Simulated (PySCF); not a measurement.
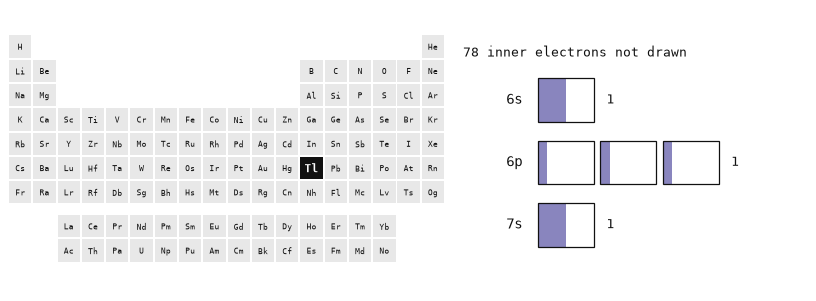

*Left, the place of thallium in the periodic table; right, the outer shells of the nominal configuration: a box for each of the 2l + 1 orbitals, shaded by the share of the shell that is filled, with the electron count at the right.*

# Tl: atomic calculation

Tl, configuration 1s2 2s2 2p6 3s2 3p6 3d10 4s2 4p6 4d10 4f14 5s2 5p6 5d10 6s1 6p1 7s1, multiplicity 4. Computed at this level: unrestricted CCSD(T), def2-TZVPPD with ECP60, scalar-relativistic core potential (PySCF).

### Input file
```python
from pyscf import gto, scf, dft, mp, cc
mol = gto.M(atom="Tl 0 0 0", charge=0, spin=3, symmetry="D2h",
            basis="def2-TZVPPD",
            ecp="def2-TZVPPD")
mf = scf.UHF(mol)
mf.irrep_nelec = {'Ag': (5, 3), 'B1g': (1, 1), 'B2g': (1, 1), 'B3g': (1, 1), 'B1u': (1, 1), 'B2u': (2, 1), 'B3u': (1, 1)}
mf.kernel()
mycc = cc.CCSD(mf, frozen=0).run()
mycc.ccsd_t()
```

The script is an equivalent of what the driver set up; the driver started from orbitals of its own, so the log can be shorter than this script's would be, and it computed the properties (radii, ⟨L²⟩, response) afterwards. It held the occupations shell by shell, which the script's counts by irreducible representation don't always enforce.

Hardware: 1 CPU thread, shared host.

### Output (extracts)
```
CC2 = 0
CCSD nocc = (np.int64(12), np.int64(9)), nmo = (56, 56)
frozen orbitals [[], []]
max_cycle = 100
direct = 0
conv_tol = 1e-08
conv_tol_normt = 1e-06
diis_space = 8
diis_start_cycle = 0
Init t2, MP2 energy = -0.358145275853954
Init E_corr(UCCSD) = -0.358145275854528
cycle = 1  E_corr(UCCSD) = -0.328135744663107  dE = 0.0300095312  norm(t1,t2) = 0.0669249
cycle = 2  E_corr(UCCSD) = -0.337272873973099  dE = -0.00913712931  norm(t1,t2) = 0.0182036
cycle = 3  E_corr(UCCSD) = -0.33679832310328  dE = 0.00047455087  norm(t1,t2) = 0.00894513
cycle = 4  E_corr(UCCSD) = -0.337687177645279  dE = -0.000888854542  norm(t1,t2) = 0.00433195
cycle = 5  E_corr(UCCSD) = -0.337701374424822  dE = -1.41967795e-05  norm(t1,t2) = 0.00179021
cycle = 6  E_corr(UCCSD) = -0.337657423099548  dE = 4.39513253e-05  norm(t1,t2) = 0.000623337
cycle = 7  E_corr(UCCSD) = -0.337681538408786  dE = -2.41153092e-05  norm(t1,t2) = 0.000323612
cycle = 8  E_corr(UCCSD) = -0.337678387408192  dE = 3.15100059e-06  norm(t1,t2) = 0.000143237
cycle = 9  E_corr(UCCSD) = -0.337674361425104  dE = 4.02598309e-06  norm(t1,t2) = 3.92207e-05
cycle = 10  E_corr(UCCSD) = -0.337675307506312  dE = -9.46081208e-07  norm(t1,t2) = 1.59268e-05
cycle = 11  E_corr(UCCSD) = -0.337675116964844  dE = 1.90541468e-07  norm(t1,t2) = 7.93551e-06
cycle = 12  E_corr(UCCSD) = -0.337675143734654  dE = -2.67698095e-08  norm(t1,t2) = 2.94162e-06
cycle = 13  E_corr(UCCSD) = -0.337675151990702  dE = -8.25604846e-09  norm(t1,t2) = 6.86023e-07
UCCSD converged
E(UCCSD) = -171.5623162792633  E_corr = -0.3376751519907023
UCCSD(T) correction = -0.00694345648155136
```

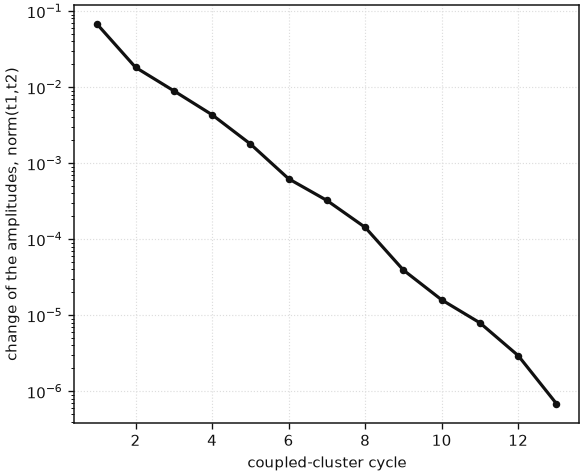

*Convergence: change of the amplitudes, norm(t1,t2) against the coupled-cluster cycle.*

The residual falls at every step. It goes from 0.067 to 6.9×10⁻⁷ in 13 steps.

### Key numbers

```
                                                quantity                   value
                                                 outcome               converged
total energy (valence electrons, under a core potential)     −171.569260 hartree
                                        CCSD correlation       −0.337675 hartree
                                          (T) correction       −0.006943 hartree
                                             CCSD energy     −171.562316 hartree
                                           T1 diagnostic                   0.010
                                                CPU time  40 s (integrals apart)
```

### Notes

This is not the ground configuration of the species.
